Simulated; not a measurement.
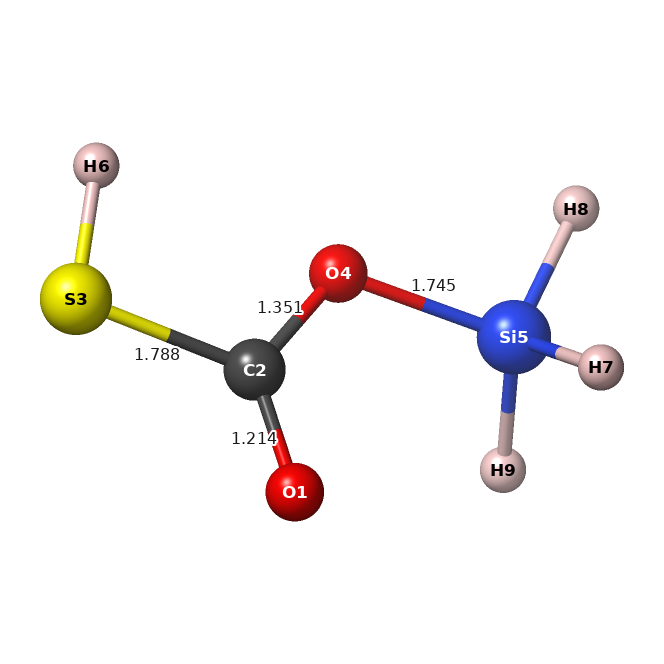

The numbers beside the sticks are distances in Å. Sticks don't show bond order. The geometry was computed by an optimisation with PBE-D4/def2-SVP. No frequency run is at hand to confirm it as a minimum.

Q: Assign a bond order to each marked bond.

A: O1–C2 double; C2–S3 single; C2–O4 single; O4–Si5 single.

Q: Give the structure as SMILES.

A: O=C(S)O[SiH3]

Timing: a run of the calculation behind this (9 atoms in its input) needed 8.5 s of wall time on 4 threads of Arm Neoverse V2. The host was shared, and the program was a development build.
